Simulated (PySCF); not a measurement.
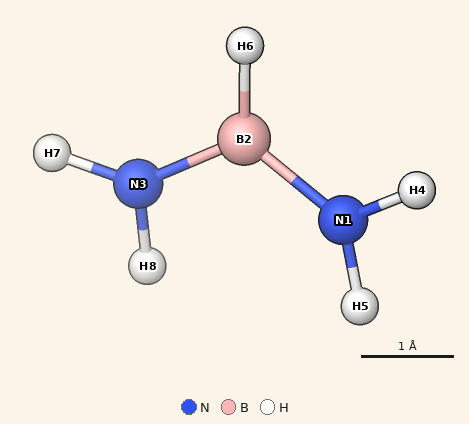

The structure as given in the input (ball-and-stick view, seen at a tilt; atoms are numbered from 1 in the order of the input).

**BN2H5: NMR shielding calculation**

- system: BN2H5, SMILES NBN
- method: GIAO PBE0/pcSseg-1 NMR shielding, non-relativistic, gas phase (PySCF 2.14.0)

The geometry comes from this level: GFN2-xTB, MD frame at 800 fs, 200 K. It belongs to a series of runs on one base structure; here: MD frame at 800 fs, 200 K. Figures and captions count atoms from 1; the log counts them from 0 in places.

**Input**
```
{"job": {"kind": "nmr", "xc": "PBE0", "basis": "pcSseg-1", "pop": false}, "charge": 0, "multiplicity": 1}
N     -1.255500     0.178200    -0.047300
B     -0.435000    -0.904900    -0.398900
N      0.455500    -0.729600    -1.416100
H     -1.806100     0.100900     0.814400
H     -1.435000     1.074400    -0.456600
H     -0.343600    -1.799600     0.316200
H      1.244300    -1.240500    -1.751200
H      0.261200     0.073300    -2.042000
```

The first line tells a small driver script what to run in PySCF; the rest is the geometry in Å.

Run on 1 CPU thread, shared host.

Launch command:
```bash
OMP_NUM_THREADS=1 python <driver script> task.json out
```

**What the program printed**
```
coarse grid: 6312 points
cycle   1  E = -137.1798817516  dE =  2.679e-01  |g| = 5.106e-01  |ddm| = 2.242e+00
cycle   2  E = -137.1590414850  dE =  2.084e-02  |g| = 6.172e-01  |ddm| = 7.657e-01
cycle   3  E = -137.2404031799  dE = -8.136e-02  |g| = 4.387e-02  |ddm| = 4.045e-01
cycle   4  E = -137.2408325868  dE = -4.294e-04  |g| = 1.372e-02  |ddm| = 4.147e-02
cycle   5  E = -137.2408782489  dE = -4.566e-05  |g| = 1.248e-03  |ddm| = 1.036e-02
cycle   6  E = -137.2408786551  dE = -4.062e-07  |g| = 3.476e-04  |ddm| = 1.450e-03
final grid: 60056 points
cycle   7  E = -137.2509642824  dE = -1.645e-05  |g| = 7.355e-03  |ddm| = 1.335e-02
cycle   8  E = -137.2509578449  dE =  6.437e-06  |g| = 9.416e-03  |ddm| = 1.005e-02
cycle   9  E = -137.2509757747  dE = -1.793e-05  |g| = 3.974e-04  |ddm| = 5.311e-03
cycle  10  E = -137.2509758156  dE = -4.096e-08  |g| = 1.191e-04  |ddm| = 4.084e-04
cycle  11  E = -137.2509758188  dE = -3.161e-09  |g| = 2.759e-05  |ddm| = 8.917e-05
cycle  12  E = -137.2509758189  dE = -1.029e-10  |g| = 1.717e-05  |ddm| = 2.456e-05
```

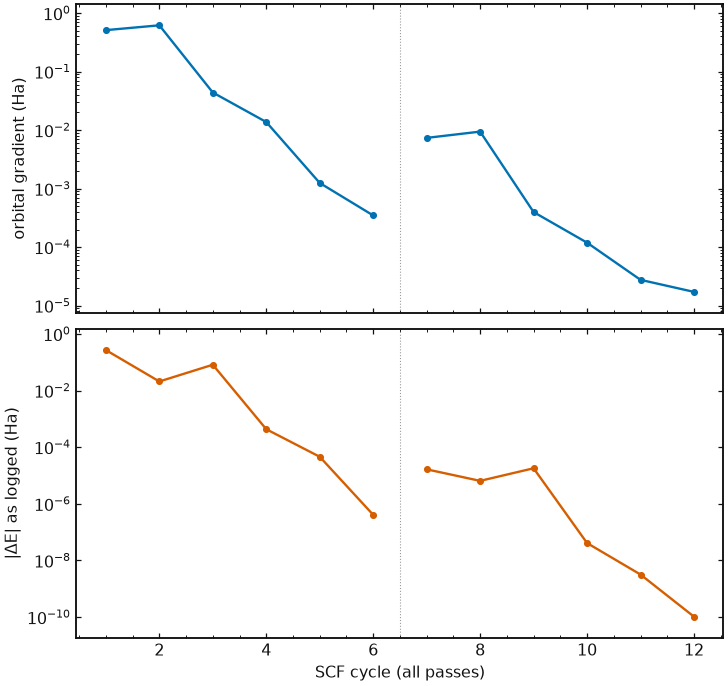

Convergence of the self-consistent field: orbital gradient and size of the energy change against the SCF cycle. The dotted line marks the change from a coarse to the final integration grid. The first 6 cycles use a coarse grid, the final grid takes over at cycle 7, and the field converges after 12 cycles in all.

```
converged SCF energy = -137.2509758189

GIAO shielding tensors (ppm)
atom      isotropic    diamagn.    paramagn.     s11        s22        s33       span
  0 N      202.686     317.376    -114.690    158.392    209.226    240.441     82.049
  1 B       79.771     197.066    -117.295     46.503     74.340    118.469     71.966
  2 N      194.367     316.435    -122.067    138.440    207.324    237.338     98.898
  3 H       29.319      30.620      -1.302     23.157     26.270     38.530     15.373
  4 H       29.753      32.421      -2.668     24.647     26.542     38.071     13.425
  5 H       27.960      31.231      -3.271     26.381     27.995     29.505      3.124
  6 H       29.109      30.777      -1.667     24.241     25.214     37.874     13.633
  7 H       29.071      30.999      -1.928     23.121     28.082     36.009     12.888
```

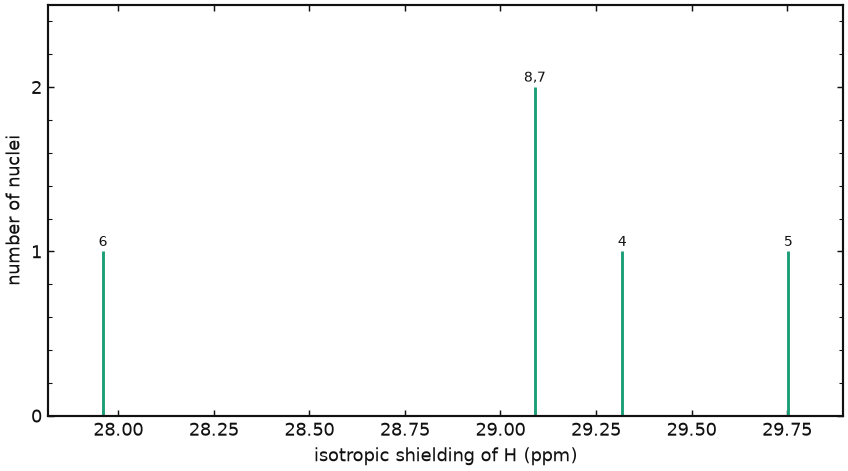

Isotropic shieldings of the hydrogen nuclei in this fixed geometry, labelled by atom number; shielding grows to the right, so chemical shift grows to the left. The least shielded is H6 (28.0 ppm), the most shielded H5 (29.8 ppm).

**Summary**

```json
{"quantity": "outcome", "value": "converged"}
{"quantity": "total energy", "value": "−137.250976 hartree"}
{"quantity": "HOMO", "value": "−6.65 eV"}
{"quantity": "LUMO", "value": "1.61 eV"}
{"quantity": "dipole moment", "value": "1.50 D"}
{"quantity": "isotropic shielding, N", "value": "194.4 to 202.7 ppm"}
{"quantity": "isotropic shielding, B", "value": "79.8 ppm"}
{"quantity": "isotropic shielding, H", "value": "28.0 to 29.8 ppm"}
{"quantity": "wall time", "value": "7 s"}
{"quantity": "peak memory", "value": "0.43 GiB"}
```

Hardware: one thread of Intel Xeon at 2.5 GHz. The machine was shared with other jobs.
